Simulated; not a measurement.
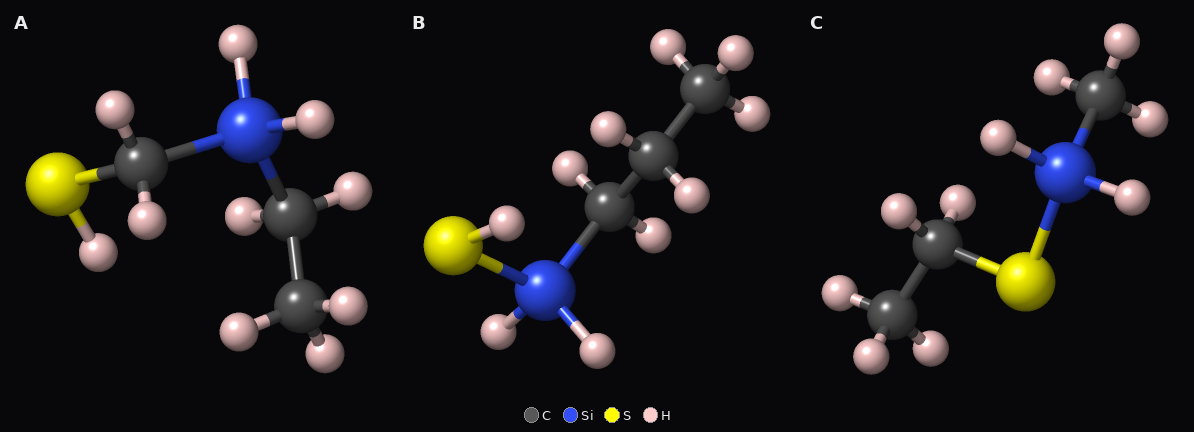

The picture comes from a calculation with the program.

> Which panel belongs to which SMILES?
(1) CCS[SiH2]C
(2) CCC[SiH2]S
(3) CC[SiH2]CS

A is (3), B is (2), C is (1).

Cost: 3 timed runs behind this needed 15 to 22 s of wall time each, on 2 threads of AMD EPYC 7R13, plus one NVIDIA H100 GPU for one of the runs. Shared hosts and GPUs; development build.
